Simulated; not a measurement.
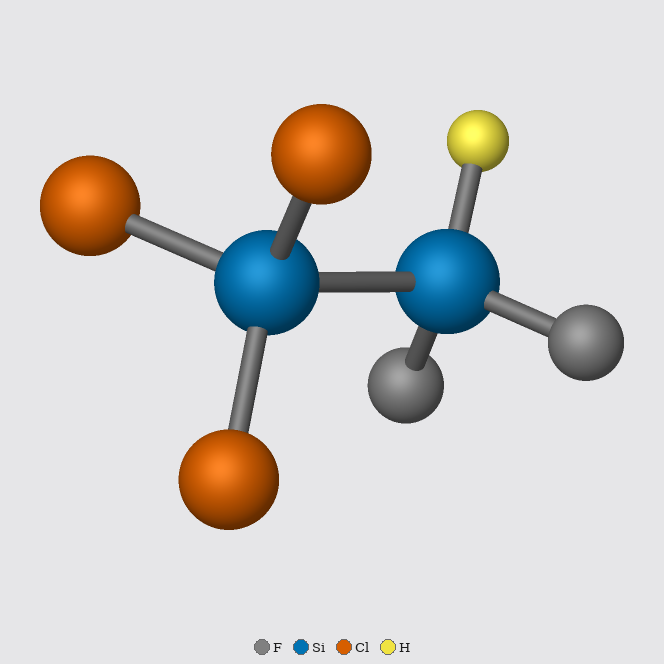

Simulated data, not a measurement (program: the program).

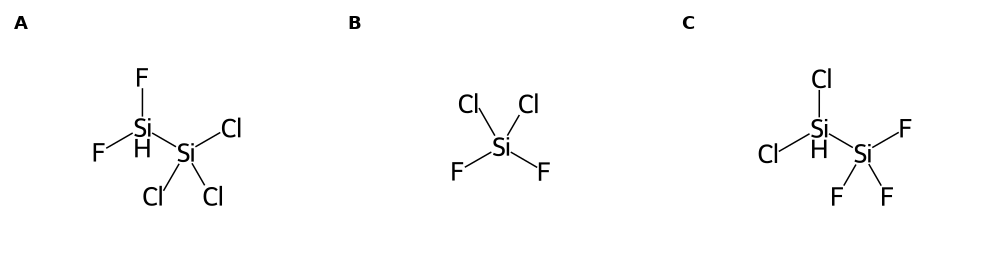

> Which structural formula matches the 3D model?

A, `F[SiH](F)[Si](Cl)(Cl)Cl`.

Cost: 3 timed runs behind this took 6.5 to 18 s of wall time each, on 2 threads of AMD EPYC 7R13, plus one NVIDIA H100 GPU for one of the runs. Shared hosts and GPUs; development build.
